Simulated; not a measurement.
# Ca(111) with 4 thermally displaced layers, 2x2: scattering by thermal displacements

Wanted: the phonon-limited resistivity of Ca at 180 K by the Landauer route.

Program: an electronic-structure code. Level of theory: plane-wave DFT, PBE, PAW files; ballistic transport by layer matching (Landauer), zero bias; PAW set soft_1. Results are calculated unless marked as measured.

## 1. Starting point

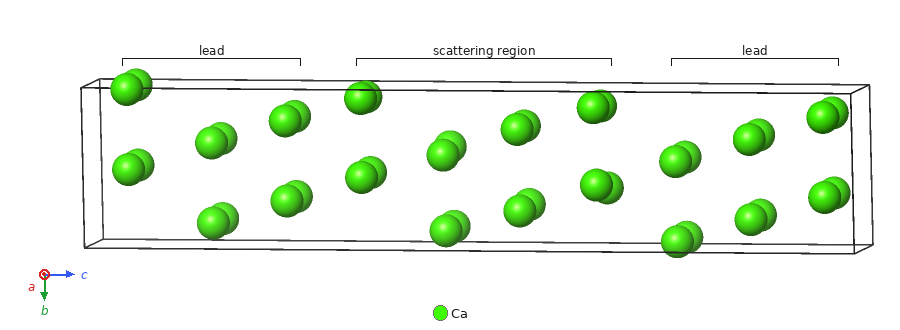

Start, viewed from the side, with the c axis across the page; calcium green.

The cell holds 40 atoms: 40 Ca. Cell: a = 7.903 Å, b = 7.903 Å, c = 32.345 Å, α = 93.5°, β = 86.5°, γ = 120.0°. It derives from Ca. Regions: lead, 24 atoms (24 Ca); scattering region, 16 atoms (16 Ca). The structure is stacked along c, and the current runs across the ab planes.

## 2. With 4 displaced layers

Each atom of 4 layers is moved at random, by amounts drawn from a normal law 0.1136 Å wide in each direction from the Debye model (230 K) at 180 K. The layers about the cell's end stay perfect and serve as the lead. Disorder leaves little or no symmetry, which makes such runs dear. Energies from -0.05 to 0.05 eV in steps of 0.05 eV are too few for the program's thermal sum, so it prints no conductance; for a metal the transmission near the Fermi level serves, at a fraction of the cost.

input.yaml

```yaml
crystal:
  lattice:
    - [7.903191072, 0.0, 0.0]
    - [-3.951595536, 6.8443642393, 0.0]
    - [1.975797768, -1.1407273732, 32.2646424434]
  atoms:
    - { symbol: Ca, position: [0.9916666667, 0.0083333333, 0.05] }
    - { symbol: Ca, position: [0.9916666667, 0.5083333333, 0.05] }
    - { symbol: Ca, position: [0.4916666667, 0.0083333333, 0.05] }
    - { symbol: Ca, position: [0.4916666667, 0.5083333333, 0.05] }
    - { symbol: Ca, position: [0.1416666667, 0.3583333333, 0.15] }
    - { symbol: Ca, position: [0.1416666667, 0.8583333333, 0.15] }
    - { symbol: Ca, position: [0.6416666667, 0.3583333333, 0.15] }
    - { symbol: Ca, position: [0.6416666667, 0.8583333333, 0.15] }
    - { symbol: Ca, position: [0.2916666667, 0.2083333333, 0.25] }
    - { symbol: Ca, position: [0.2916666667, 0.7083333333, 0.25] }
    - { symbol: Ca, position: [0.7916666667, 0.2083333333, 0.25] }
    - { symbol: Ca, position: [0.7916666667, 0.7083333333, 0.25] }
    - { symbol: Ca, position: [0.9420018075, 0.0565163967, 0.3522550041] }
    - { symbol: Ca, position: [0.938516682, 0.5496541148, 0.3512732191] }
    - { symbol: Ca, position: [0.4686846966, 0.0736406684, 0.3475220648] }
    - { symbol: Ca, position: [0.4182793225, 0.5480120322, 0.3501455137] }
    - { symbol: Ca, position: [0.0571599037, 0.4039705068, 0.4456129998] }
    - { symbol: Ca, position: [0.0768090146, 0.8991137134, 0.4488862696] }
    - { symbol: Ca, position: [0.6063114377, 0.4255622817, 0.4495474142] }
    - { symbol: Ca, position: [0.6055824789, 0.8974982432, 0.4512377086] }
    - { symbol: Ca, position: [0.2558705323, 0.2594574916, 0.547382051] }
    - { symbol: Ca, position: [0.2244888988, 0.7508648963, 0.5507753331] }
    - { symbol: Ca, position: [0.7255109189, 0.2547678465, 0.5494393499] }
    - { symbol: Ca, position: [0.7510142522, 0.7621049499, 0.5512513094] }
    - { symbol: Ca, position: [0.8807321535, 0.1066419924, 0.6527604706] }
    - { symbol: Ca, position: [0.9017967156, 0.5883229178, 0.6553307051] }
    - { symbol: Ca, position: [0.4173426848, 0.121457293, 0.6509311796] }
    - { symbol: Ca, position: [0.3981043048, 0.6336849827, 0.656902302] }
    - { symbol: Ca, position: [0.0416666667, 0.4583333333, 0.75] }
    - { symbol: Ca, position: [0.0416666667, 0.9583333333, 0.75] }
    - { symbol: Ca, position: [0.5416666667, 0.4583333333, 0.75] }
    - { symbol: Ca, position: [0.5416666667, 0.9583333333, 0.75] }
    - { symbol: Ca, position: [0.1916666667, 0.3083333333, 0.85] }
    - { symbol: Ca, position: [0.1916666667, 0.8083333333, 0.85] }
    - { symbol: Ca, position: [0.6916666667, 0.3083333333, 0.85] }
    - { symbol: Ca, position: [0.6916666667, 0.8083333333, 0.85] }
    - { symbol: Ca, position: [0.8416666667, 0.1583333333, 0.95] }
    - { symbol: Ca, position: [0.8416666667, 0.6583333333, 0.95] }
    - { symbol: Ca, position: [0.3416666667, 0.1583333333, 0.95] }
    - { symbol: Ca, position: [0.3416666667, 0.6583333333, 0.95] }
kpoints:
  mp_grid: { grid: [3, 3, 1] }
hamiltonian:
  xc: pbe
  pseudopotentials: { kind: paw, paw: { folder: soft_1 } }
scf:
  occupations: { method: fermi_dirac, width: 0.1 }
output:
  transmission: { leads: [[0, 4]], kmesh: [6, 6], e_range: [-0.05, 0.05], de: 0.05 }
  write_potential: true
  write_density: true
  volumetric_format: npy
  elf: true
```

Launch:

```console
> dft run input.yaml --threads 4 --pin off --max-ram 15360MiB --backend cpu --events-out ev --progress --plain --runs-dir out
```

Numbers of over 12 decimals in the logs are rounded to 6 here.

Output:

```text
Engine: dft, aarch64-unknown-linux-gnu
Pseudopotentials: kind: paw
Pseudopotential: Ca, paw, valence charge 10, recommended cutoff 420 eV (normal), soft_1/Ca.paw
Functional definition: PBE
  parameter kappa = 0.804
  parameter beta = 0.066725
  exchange = pbe_x(kappa = kappa, mu = beta*pi^2/3)
  correlation = pbe_c(beta = beta)
Crystal: 40 atoms, lattice volume = 1745.269 Å³
Basis set: ecut = 420 eV, 34081 PW (Γ)
Bands: 240, of which v1, the nominal top of the filled ones, is band 200 counted from 1 (199 counted from 0)
Symmetry: 1 space group operations
Space group: P1 (ITA 1), of the structure as read, at distance tolerance 1.2e-4 Å
k-points: 5 of 9 (time reversal used)
Non-local potential: Ca, projectors of the file, l = 0: 3, l = 1: 2, l = 2: 2
PAW form: soft (Blöchl's): semilocal exchange-correlation on the pseudo side does not see the compensation charge
PAW one-centre angular grid: Ca, 110 points (default); XC on 64 Gauss nodes
Initial density: superposition of atomic densities (chi_scale 0.1, normalization cell)
Initial wavefunctions: pseudopotential atomic-orbital guess
Functional: x = pbe(κ = 0.804, μ = 0.219515), c = pbe(β = 0.066725)
SCF iter   1: F=—  HF=-72674.499471 eV  |F-HF|=—  |Δ(HF+E_count)|=         —  Δρ=7.64e-3  dr2=2.92e0  ethr=3.10e-3  ⟨swp⟩=14.2  Hψ=6335  notcnv=0
preconditioner: auto → Kerker (q_TF=auto, 2.134 Å⁻¹)  [metal: Δε(μ)=0.011 eV  Ē_g=1.928 eV  σ=0.100 eV  W_gap=0.03  n_scr=292 (ndim 8)  ℏωp=8.0 eV  f_vac=0.000  D(μ)=59.72/eV (n_scr^D=452)]
SCF iter   2: F=—  HF=-72674.452807 eV  |F-HF|=—  |Δ(HF+E_count)|=   4.67e-2  Δρ=4.77e-3  dr2=1.01e0  ethr=7.29e-4  ⟨swp⟩=2.0  Hψ=1394  notcnv=0
SCF iter   3: F=—  HF=-72674.493175 eV  |F-HF|=—  |Δ(HF+E_count)|=   4.04e-2  Δρ=1.21e-3  dr2=5.63e-2  ethr=2.53e-4  ⟨swp⟩=2.0  Hψ=1440  notcnv=0
SCF iter   4: F=—  HF=-72674.496296 eV  |F-HF|=—  |Δ(HF+E_count)|=   3.12e-3  Δρ=4.43e-4  dr2=7.25e-3  ethr=1.41e-5  ⟨swp⟩=2.0  Hψ=1474  notcnv=0
SCF iter   5: F=—  HF=-72674.495848 eV  |F-HF|=—  |Δ(HF+E_count)|=   4.49e-4  Δρ=1.07e-4  dr2=1.09e-3  ethr=1.81e-6  ⟨swp⟩=2.2  Hψ=1357  notcnv=0
SCF iter   6: F=—  HF=-72674.495806 eV  |F-HF|=—  |Δ(HF+E_count)|=   4.16e-5  Δρ=2.54e-5  dr2=4.20e-5  ethr=2.72e-7  ⟨swp⟩=2.2  Hψ=1407  notcnv=0
SCF iter   7: F=—  HF=-72674.497452 eV  |F-HF|=—  |Δ(HF+E_count)|=   1.65e-3  Δρ=6.81e-6  dr2=5.52e-6  ethr=1.05e-8  ⟨swp⟩=3.4  Hψ=1675  notcnv=0
SCF iter   8: F=—  HF=-72674.497452 eV  |F-HF|=—  |Δ(HF+E_count)|=   3.54e-9  Δρ=2.29e-6  dr2=6.76e-7  ethr=1.38e-9  ⟨swp⟩=2.2  Hψ=1386  notcnv=0
SCF iter   9: F=-72674.497452 eV  HF=-72674.497452 eV  |F-HF|=3.68e-8  |Δ(HF+E_count)|=   5.90e-8  Δρ=8.28e-7  dr2=5.39e-8  ethr=2.50e-11  ⟨swp⟩=9.6  Hψ=3412  notcnv=0
SCF 1 converged in 9 iterations: F = -72674.497452 eV  dr2 = 5.39e-8
  greatest PAW one-centre occupation: 0.996 electrons in one spin orbital (limit 2), on the Ca atom at site 16 (counted from 0), in its partial waves of l = 0
transmission: 84 of 840 steps passed
transmission: 168 of 840 steps passed
[...]
transmission: 840 of 840 steps passed
SCF converged after 9 iterations
Free energy (F): -72674.497452 eV
Harris-Foulkes:  -72674.497452 eV  (|F-HF|=3.68e-8)
Internal energy: -72672.636389 eV  (E = F + TS)
E sigma→0 (E₀):  -72673.566920 eV
Entropy (-TS):   -1.861063 eV (-46.527 meV/atom)
Fermi energy:    4.743022 eV
--- Per-component energies (eV) ---
  E_band       = -7115.253864
  E_kinetic    = 10053.760373
  E_local      = -34558.203701  (includes V_loc(G=0)·N_el)
  E_nonlocal   = 3609.214782
  E_hartree    = 11469.168920
  E_xc         = -5055.842413
  E_vxc        = -6270.673340  (∫ρ·V_xc dr)
  E_paw        = -34610.132782  (= ΣΔE_a)
  E_vpaw       = -2887.677687  (= ΣTr[D̂ρ^β])
  E_aug_tail   = -0.000209  (compensation charges beyond the density's cutoff)
  E_ewald      = -23580.601360
  E_smearing   = -1.861063  (= −TS)
  E_closure    = -0.000000  (closes the sum)
  Σ components = -72674.497452   (vs F -72674.497452, Δ=0.00e0)
--- Band table (eV; the first three rows and the last of 5) ---
  k-point 0: bands = [... 196 lower, 4.2803, 4.2840, 4.2865, 4.3075, 4.5399, 4.5495, 4.5752, 4.5788, ... 36 higher]
  k-point 1: bands = [... 196 lower, 4.6970, 4.7434, 4.7581, 4.7594, 4.7719, 4.7852, 4.7925, 4.8035, ... 36 higher]
  k-point 2: bands = [... 196 lower, 4.6997, 4.7431, 4.7562, 4.7621, 4.7740, 4.7859, 4.7977, 4.8125, ... 36 higher]
  k-point 4: bands = [... 196 lower, 4.7151, 4.7487, 4.7515, 4.7664, 4.7737, 4.7927, 4.7950, 4.9036, ... 36 higher]
--- Transmission ---
  basis      : 475 plane waves across, 42 finite elements along
  points     : 20, standing for a mesh of 6 x 6
  energies   : 3 from -0.050000 to 0.050000 eV about the Fermi level, 0.050000 eV apart; the leads are filled to 0.000000 eV, and channels, transmission and decay are at 0.000000 eV
  crystal 0  : Ca4, at the sites [0, 4], period 3.2265 Å, over 19.36 Å; its Hamiltonian steps by up to 1.0 meV
    offset         : up to 0.0000 Å between an atom of the period and one for which it stands
    channels       : 4.111111e0 a spin
    conductance    : none, the energies end too early or step too widely for 300 K: set another output.transmission.e_range or a lower de, or, where they end at an eighth of basis.ecutwfc, a higher one
    slowest decay  : 0.0057 /Å at (0.3333, 0.3333)
  junction   : crystal 0 to crystal 0, 3.23 to 32.26 Å
    transmission   : 3.629389e0 a spin
    conductance    : none, the energies end too early or step too widely for 300 K: set another output.transmission.e_range or a lower de, or, where they end at an eighth of basis.ecutwfc, a higher one
```

Wall time 19 min (4 threads of Arm Neoverse V1, shared host); peak memory 6.9 GiB; 76 min of CPU time.

Reading the cycles: dr2 is the Hartree energy of the density residual (eV), the measure of convergence; HF is the Harris–Foulkes estimate of the energy, which meets the free energy F at convergence.

Numbers from this step:

| Item | Value |
| --- | --- |
| free energy | -72674.4975 eV |
| energy at zero smearing | -72673.5669 eV |
| Fermi energy | 4.743 eV |
| cell area | 54.09 Å² |
| transmission per spin nearest the Fermi level | 3.629 |
| open channels per spin nearest the Fermi level | 4.111 |
| step of the lead's potential | 1 meV |

Per spin. Table of transmission, zone mean by energy, zero at the Fermi level:

```
energy (eV)  transmission, zone mean
    -0.0500                     4.10
     0.0000                     3.63
     0.0500                     3.39
```

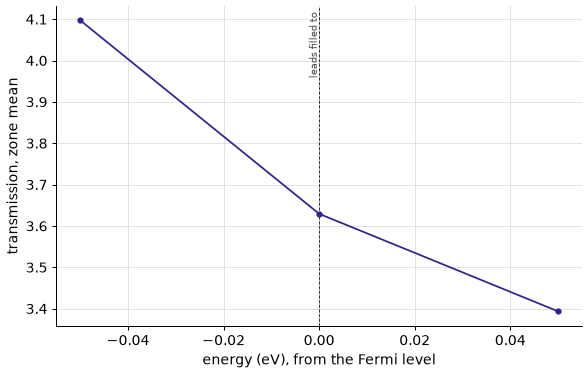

Transmission, zone mean against energy.

Per spin. Table of open channels, zone mean, lead by energy, zero at the Fermi level:

```
energy (eV)  open channels, zone mean, lead
    -0.0500                            4.44
     0.0000                            4.11
     0.0500                            3.94
```

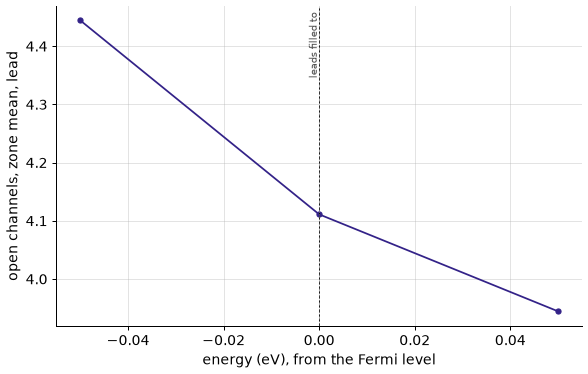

Open channels, zone mean, lead, plotted against energy.

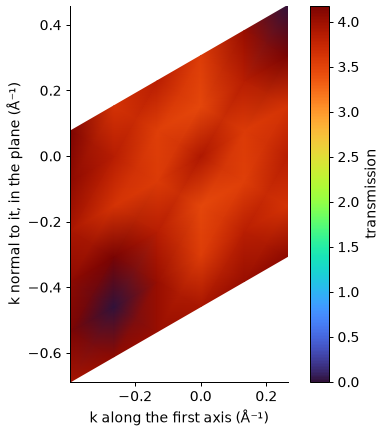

Transmission over k1 and k2. At 0.0000 eV from the Fermi level.

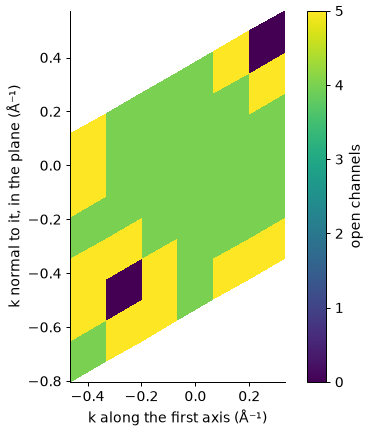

Open channels over k1 and k2. At 0.0000 eV from the Fermi level.

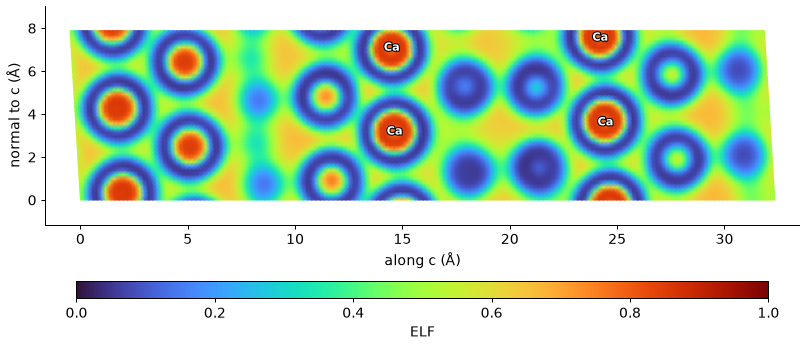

ELF in the cb plane at fractional x = 0.057, with atoms of Ca within 0.2 Å of it. It is the smooth field of the valence electrons, not physical close to the nuclei.

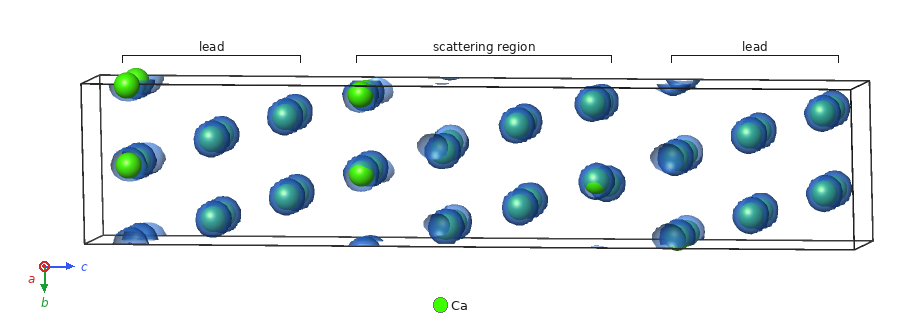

Surface of ELF = 0.78.

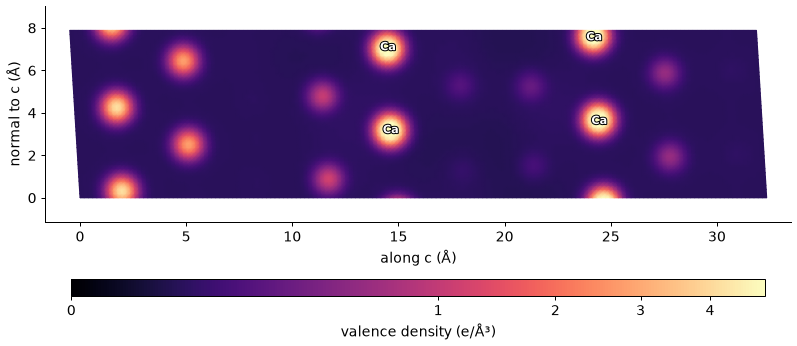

Valence density in the cb plane at fractional x = 0.057, with atoms of Ca within 0.2 Å of it. It is the smooth field of the valence electrons, not physical close to the nuclei. The colour scale is stretched toward low values.

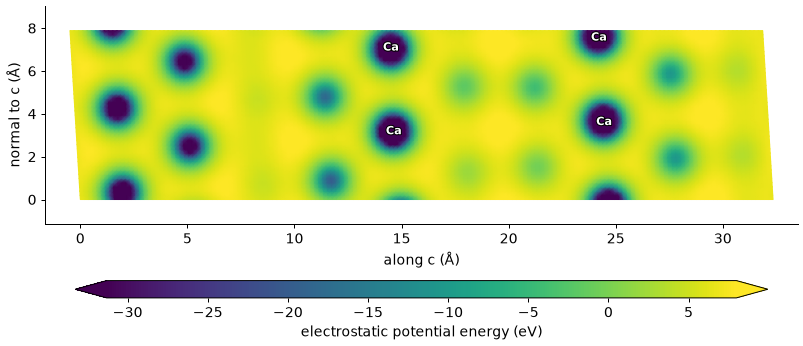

Electrostatic potential energy in the cb plane at fractional x = 0.057, with atoms of Ca within 0.2 Å of it. With pseudopotentials it is smooth inside the atoms' cores, unlike the true potential.

Over the solved energies the transmission per spin lies between 3.39 and 4.10, out of 4.17 channels of the lead on average (up to 4.44).

(Part 1 of 2 ends here.)

[Logs are printed without paths, hosts, clocks, repeated set-up lines and the standing remarks that a program may print on its own settings, such as how far it seeks lower states.]

[Hosts, paths, dates, database ids (printed as entryN), source tags and the programs' standing remarks are cut or masked in the printed files.]
